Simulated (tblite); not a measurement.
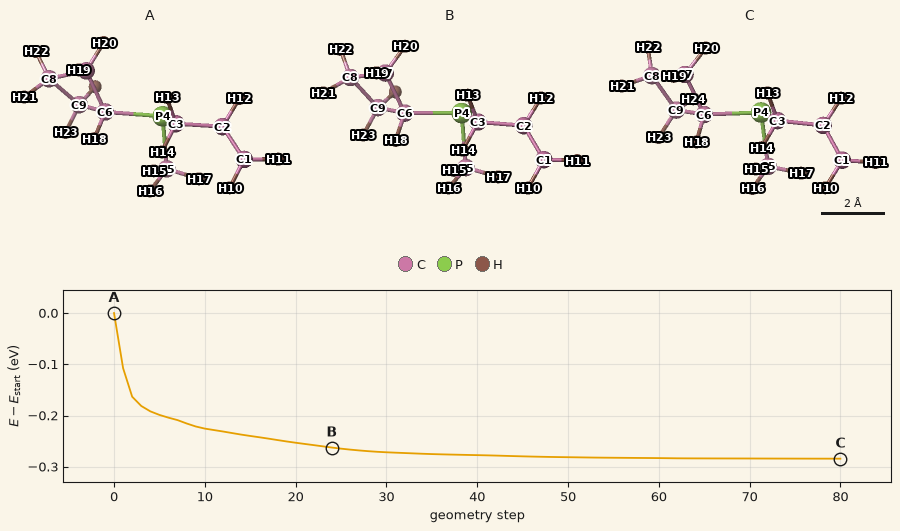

Frames of a relaxation of C₈H₁₅P, marked on the history of the run. Style: ball-and-stick. Shown from a free direction.

Level of theory: tblite, GFN2-xTB geometry optimisation, gas phase. 

Question: Describe the path.

Answer: The atom that moves furthest after the best rigid fit is H22 (0.43 Å). By element the largest moves are H 0.43 Å, C 0.22 Å, P 0.17 Å. Among the contacts that change: C3–P4 1.824 → 1.876 Å, P4–C5 1.818 → 1.850 Å, C2–C3 1.506 → 1.486 Å, C2–H12 1.101 → 1.082 Å. Among the angles between lasting bonds that change: C2–C3–P4 102.3° → 110.4°, P4–C3–H13 112.7° → 106.2°, P4–C6–C7 119.0° → 115.4°. The energy falls by 0.284 eV in 80 geometry steps. From step 0 to 24: H24 moves most (0.18 Å), energy −0.263 eV. From step 24 to 80: H22 moves most (0.26 Å), energy −0.022 eV.

The GFN2-xTB geometry optimisation behind this (24 atoms in its input) took 0.7 s (wall time) on one thread of Arm Neoverse V1, with a peak memory of 0.18 GiB. The host was shared with other jobs, which can slow a run.
